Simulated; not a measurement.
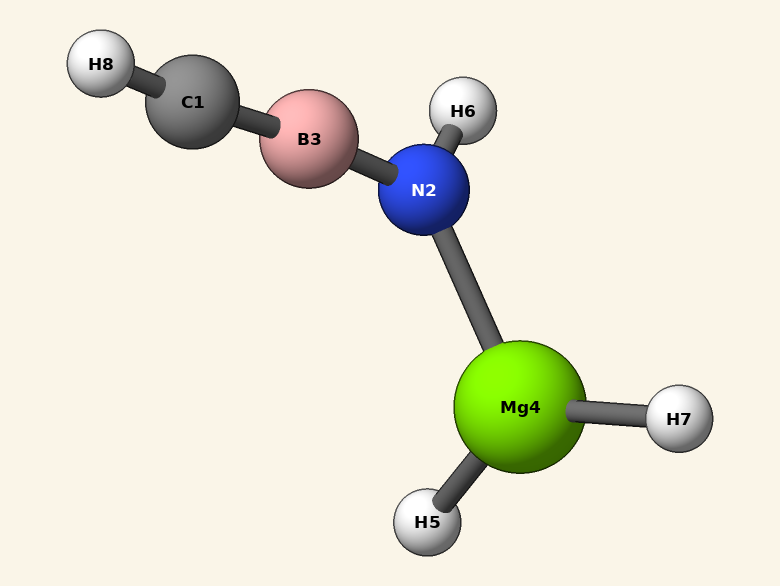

The questions are on Mulliken charges. The computed structure is the end point of a PBE-D4/def2-SVP optimisation. No frequency run is at hand to confirm it as a minimum. Level of theory: RKS PBE-D4/def2-SVP.

List the Mulliken charges.

| atom | value (e) |
| --- | --- |
| C1 | 0.05 |
| N2 | −0.23 |
| B3 | −0.14 |
| Mg4 | 0.23 |
| H5 | −0.09 |
| H6 | 0.18 |
| H7 | −0.09 |
| H8 | 0.08 |

Mulliken values depend strongly on the basis set and can even reverse the polarity of a bond.

Cost: the run behind this (8 atoms in its input) took 47 s of wall time on 2 threads of Intel Xeon Platinum 8375C. The host was shared with other jobs. The program was a development build.
